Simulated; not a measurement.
C$_{3}$B (charge +1, triplet)

```yaml
atoms:
  - { symbol: C, position_ang: [0.4219, 0.7945, 0.3184] }
  - { symbol: C, position_ang: [0.2743, -0.5677, 0.9523] }
  - { symbol: C, position_ang: [0.6827, -0.3688, -0.3228] }
  - { symbol: B, position_ang: [-0.0517, 0.6892, 1.7797] }
```

Geometry: PBE0-D3(BJ)/def2-SVP.

Theory: isolated molecule in a Gaussian basis; Kohn-Sham density functional theory, functional PBE0.

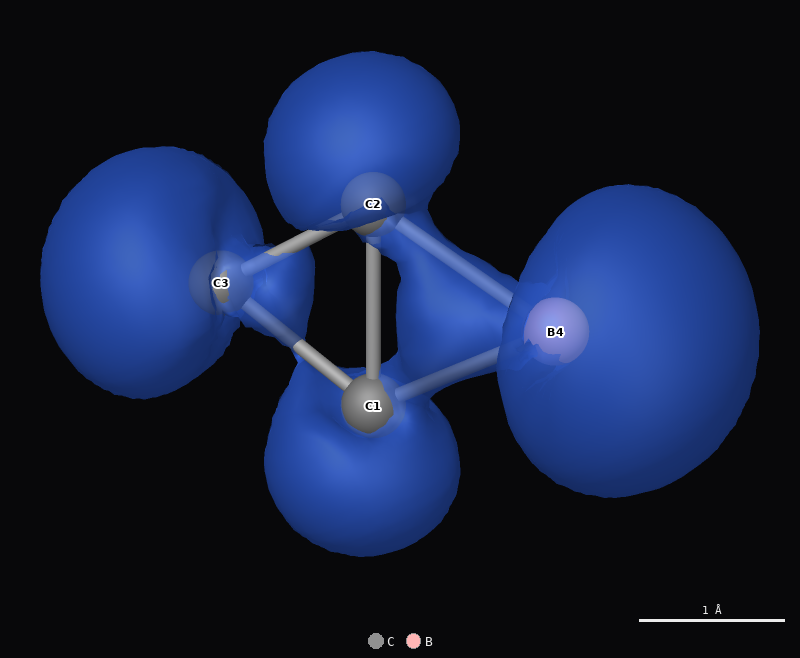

Figure 1. Isosurface of the spin density at +0.05 e/Å³ (blue), seen at a tilt.

> Where is the unpaired spin?

The unpaired spin (2 electrons) lies mostly on B4 (about 0.9), C3 (about 0.6), C2 (about 0.3) and C1 (about 0.3), in electrons by Hirshfeld's partition.

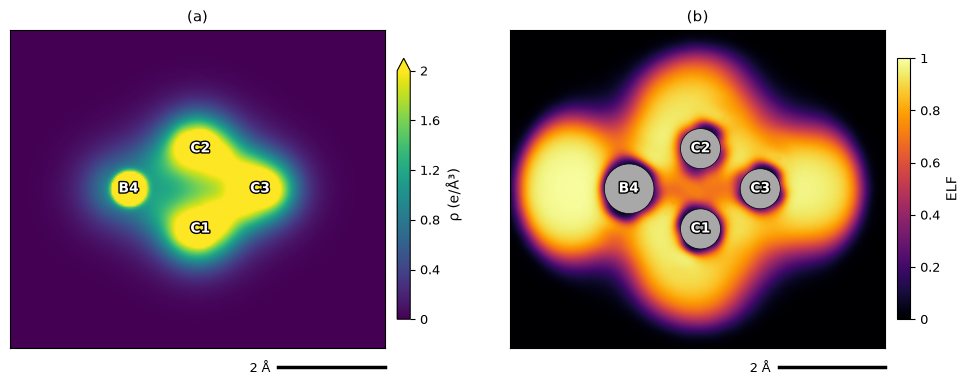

Figure 2. (a) electron density; (b) ELF on the molecular plane. Grey discs cover the atomic cores in the ELF map.

> Interpret the plot.

The plane passes through C and B nuclei.
C–C (1.35 Å): the density is about 2.2 e/Å³ at the midpoint; the ELF peaks at about 0.90 between the atoms (localised, covalent bonding).
C–B (1.54 Å): ρ at the midpoint is about 1.4 e/Å³; the ELF peaks at about 0.90 between the atoms: a covalent bond.
C–C (1.51 Å): the density is about 1.6 e/Å³ at the midpoint; the ELF peaks at about 0.70 between the atoms.
The ELF also peaks beside C3 and B4, away from the bonds: non-bonding electrons, paired or unpaired.

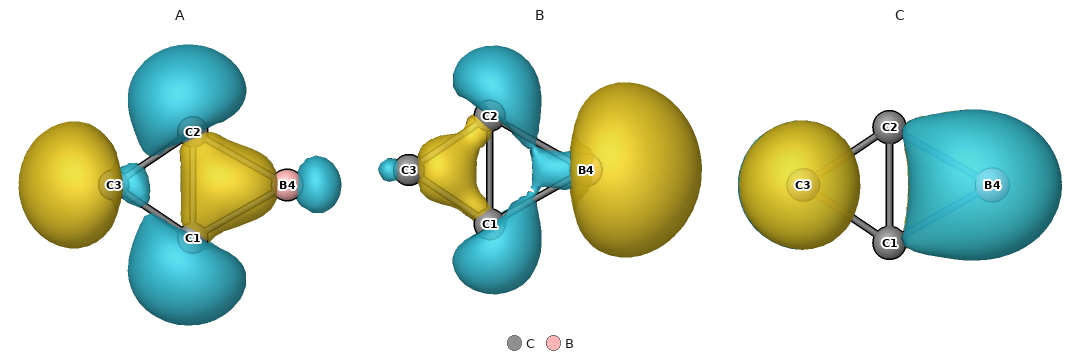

Figure 3. Three frontier orbitals at ±0.15 Å⁻³ᐟ² (yellow and cyan are the two phases), in no order.

> Order the three orbitals by energy and name them. All are α orbitals.

A is the HOMO−1 (α) (−16.07 eV). Its weight (Hirshfeld) is mainly on C3 (about 35 %), C1 (about 30 %), C2 (about 30 %) and B4 (about 10 %); it is symmetric in the molecular plane (an in-plane orbital: σ, lone-pair or in-plane π type). B is the HOMO (α) (−15.47 eV). By Hirshfeld shares it lies mainly on B4 (about 75 %), C1 (about 10 %) and C2 (about 10 %); it is symmetric in the molecular plane (an in-plane orbital: σ, lone-pair or in-plane π type). C is the LUMO (α) (−10.96 eV). Its weight (Hirshfeld) is mainly on B4 (about 45 %), C3 (about 35 %), C2 (about 10 %) and C1 (about 10 %); it changes sign across the molecular plane (π type); π-bonding across C1–C2; π-antibonding (a node) across C1–C3 and C2–C3.

> What is the gap between the highest occupied and lowest empty α orbitals?

4.51 eV between the orbital energies.

Timing: the run behind this (4 atoms in its input) took 32 s of wall time on one thread of AMD EPYC (Zen 3). The command was `dft run input.yaml --threads 1 --pin off --max-ram 2610MiB --events-out events.jsonl --progress --plain --runs-dir runs`. The host was shared with other jobs. The program was a development build.
